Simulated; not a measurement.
A series of calculations on Si$_{2}$H$_{6}$

Part 1: Relaxation

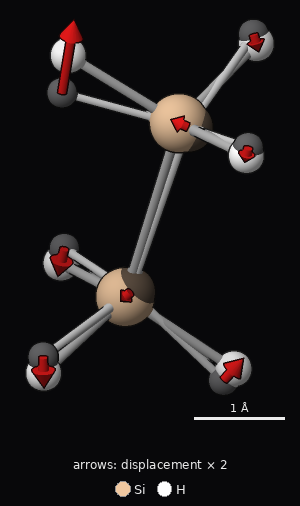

A relaxation of Si₂H₆. The starting structure is drawn faded, the final one solid; red arrows show the displacements, magnified 2 times. The two geometries are superimposed by the best rigid fit.

A ball-and-stick model, seen from a free direction.

The run was meant to prepare an end point of a later path (reaction) calculation, from a guessed geometry; whether the relaxed structure still is that end point isn't judged here.

These are results of RKS r2SCANh/def2-SVP, not measurements. (no spin polarisation; force threshold 0.03 eV/Å; at most 50 steps)

Q: Which element moves most?

A: Hydrogen: up to 0.48 Å, against 0.11 Å for silicon.

Q: What did the optimiser do to the structure, and how much energy did it gain?

A: An H atom moves most after the best rigid fit: 0.48 Å. Largest moves by element: H 0.48 Å, Si 0.11 Å. Among the contacts that change: Si–Si 2.243 → 2.345 Å, H–Si 1.465 → 1.492 Å, H–Si 1.487 → 1.492 Å. Bond angles that change, for instance: Si–Si–H 90.1° → 109.6°, Si–Si–H 119.2° → 110.8°, Si–Si–H 116.5° → 110.5°. The energy falls by 0.219 eV in 3 geometry steps. The largest force component goes from 1.4 to 0.015 eV/Å. Cost: 13 s on 1 thread of Arm Neoverse V1, on a shared host, peak memory 0.13 GiB.

Part 2: Relaxation

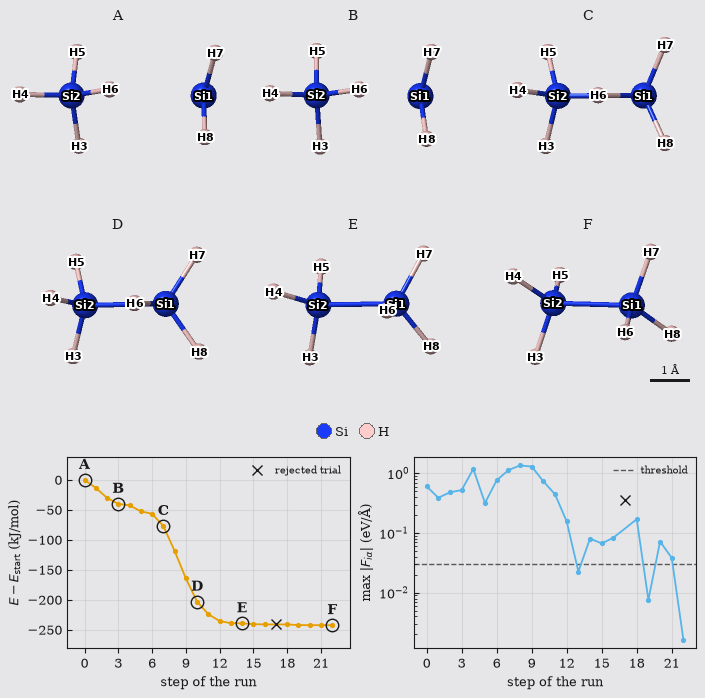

Frames of a relaxation of Si2H6, marked on the history of the run. Style: ball-and-stick. Shown at a tilt.

The run was meant to prepare an end point of a later path (reaction) calculation, from a guessed geometry; whether the relaxed structure still is that end point isn't judged here.

The calculation used RKS r2SCANh/def2-SVP.

Input
```yaml
crystal:
  periodic: [false, false, false]
  atoms:
    - { symbol: Si, position_ang: [-0.973346, 0.456818, -0.134214] }
    - { symbol: Si, position_ang: [1.490957, -0.098923, 2.173038] }
    - { symbol: H, position_ang: [0.436666, -0.901772, 2.842201] }
    - { symbol: H, position_ang: [2.834553, -0.590103, 2.587432] }
    - { symbol: H, position_ang: [1.340665, 1.340862, 2.506296] }
    - { symbol: H, position_ang: [1.430696, -0.273665, 0.708144] }
    - { symbol: H, position_ang: [-0.182004, 1.031264, -1.310475] }
    - { symbol: H, position_ang: [-0.855989, -0.964481, -0.678522] }
basis:
  gaussian: { orbitals: def2-SVP }
hamiltonian:
  xc: r2scanh
relax:
  f_tol: 0.03
  max_steps: 50
```

Run as
```bash
dft run input.yaml --threads 1 --pin off --max-ram 2048MiB --backend cpu --events-out ev --progress --plain --runs-dir out
```

**Describe the path.**

The atom that moves furthest after the best rigid fit is H6 (1.84 Å). By element the largest moves are H 1.84 Å, Si 1.35 Å. Among the contacts that change: Si2–H6 1.477 → 3.184 Å, Si1–H6 2.650 → 1.493 Å, Si1–Si2 3.421 → 2.344 Å, Si1–H7 1.530 → 1.493 Å. New bonds form, among them: Si1–H6 (2.65 → 1.49 Å), Si1–Si2 (3.42 → 2.34 Å). Bonds break, among them: Si2–H6 (1.48 → 3.18 Å). Among the angles between lasting bonds that change: H7–Si1–H8 92.0° → 108.7°. After 21 accepted moves (22 points after the start) the energy has fallen by 242.2 kJ/mol. The largest force component goes from 0.61 to 0.0016 eV/Å. The line search rejected the trial step at point 17 of the run, counted from 0. The forces were under the threshold at step 13 (counted from 0), but the run went on from there. Cost: 62 s on 1 thread of Arm Neoverse V1 (shared host), peak memory 0.13 GiB. From step 0 to 3: Si and H atoms move most (0.49 Å), energy −39.9 kJ/mol. From step 3 to 7: H6 moves most (0.45 Å), energy −37.0 kJ/mol. From step 7 to 10: H6 moves most (0.58 Å), energy −126.2 kJ/mol. From step 10 to 14: H6 moves most (0.61 Å), energy −36.1 kJ/mol. From step 14 to 22: H atoms move most (0.44 Å), energy −3.11 kJ/mol.

Limits of the set-up: the start holds two separate molecules, 2.7 Å apart at their closest, whose relative position is a soft coordinate and is computed without a dispersion correction.

Part 3: Path

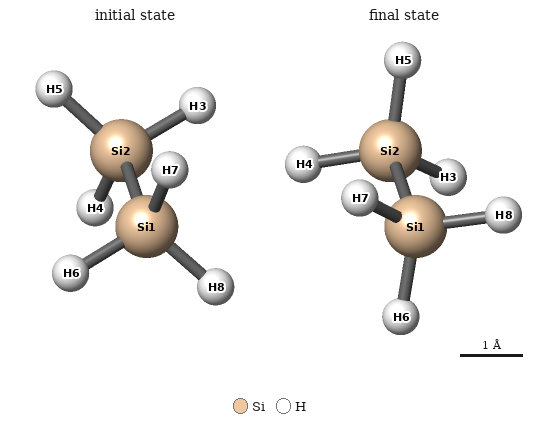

The two relaxed end points of a path for Si₂H₆. Style: ball-and-stick. Shown from a free direction.

Method: RKS r2SCANh/def2-SVP.

Run with 5 movable images; climbing image; force threshold 0.05 eV/Å; iteration limit 60.

Start:
```xyz
8

Si    0.3530    0.0156   -0.0360
Si    1.0197   -0.0172    2.2119
H    -0.1493   -0.2597    3.1075
H     2.0228   -1.1009    2.4278
H     1.6403    1.2902    2.5760
H     1.5474    0.2115   -0.9092
H    -0.6068    1.1324   -0.2787
H    -0.3050   -1.2719   -0.4054
```

End:
```xyz
8

Si    0.3574    0.0138   -0.0370
Si    1.0230   -0.0138    2.2105
H     0.6572   -1.3164    2.8408
H     2.5007    0.1695    2.3128
H     0.3506    1.0872    2.9613
H     1.0641   -1.0588   -0.7971
H     0.6830    1.3328   -0.6551
H    -1.1139   -0.2144   -0.1423
```

### What barrier does the band find between them, and by what path?

The two ends have the same energy, and the highest point, image 3, lies 1.00 kcal/mol above the start. No bond forms or breaks between the ends. The band converged in 9 iterations. The largest component of the band force went from 3.4 to 0.045 eV/Å. The climbing image converged on the top of the path. Its vibrational analysis gives one imaginary mode (127i cm⁻¹), as a transition state must have.

Energies of the converged images:

```csv
image,path (Å),E (kcal/mol)
0,0.00,0.00
1,0.56,0.27
2,1.13,0.74
3,1.69,1.00
4,2.29,0.78
5,2.88,0.29
6,3.47,-0.01
```

The geometry at the top of the path:

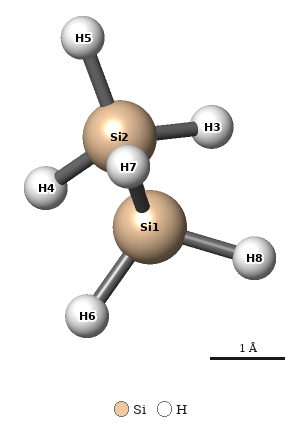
